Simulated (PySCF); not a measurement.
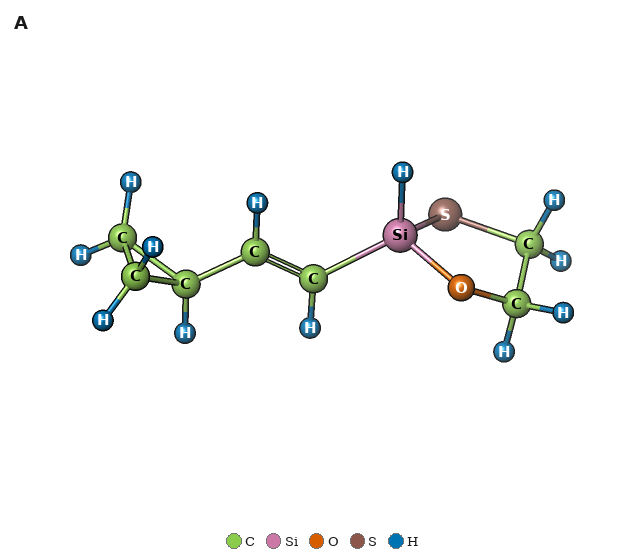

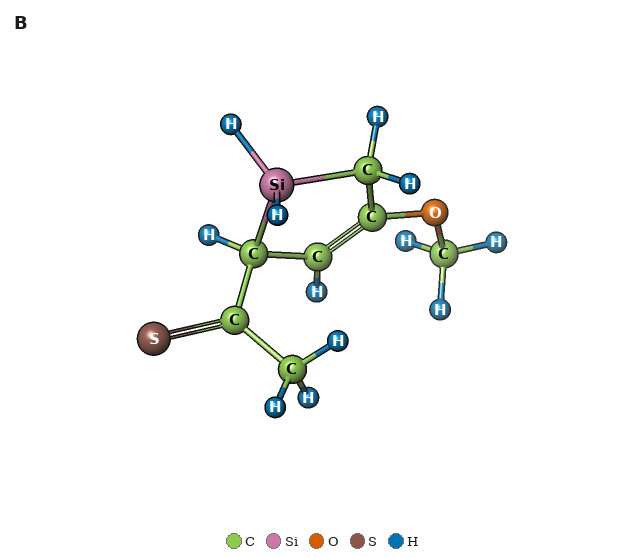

2 stationary structures of one formula. Geometries: GFN2-xTB. Electronic energies: PBE0/pcSseg-1 (PySCF 2.14.0), without zero-point energy. No frequency run is at hand to confirm each as a minimum. Each is one conformer, not always the lowest.

> Rank them by energy, lowest first.

A is lowest; B lies 34.7 kcal/mol above it. A is `C(=C\[Si@H]1OCCS1)/C1CC1`, B is `COC1=C[C@@H](C(C)=S)[SiH2]C1`.

The geometry is semi-empirical. Around Si such bond lengths and angles can be off by a tenth of an ångström or more and by several degrees, and values that hang on the shape move with them.

Of two timed runs behind this (PBE0/pcSseg-1 NMR shielding; inputs of 22 atoms), the shorter needed 2.1 min of wall time and the longer 2.2 min, on one thread of Arm Neoverse N1. The hosts were shared with other jobs, which can slow a run.
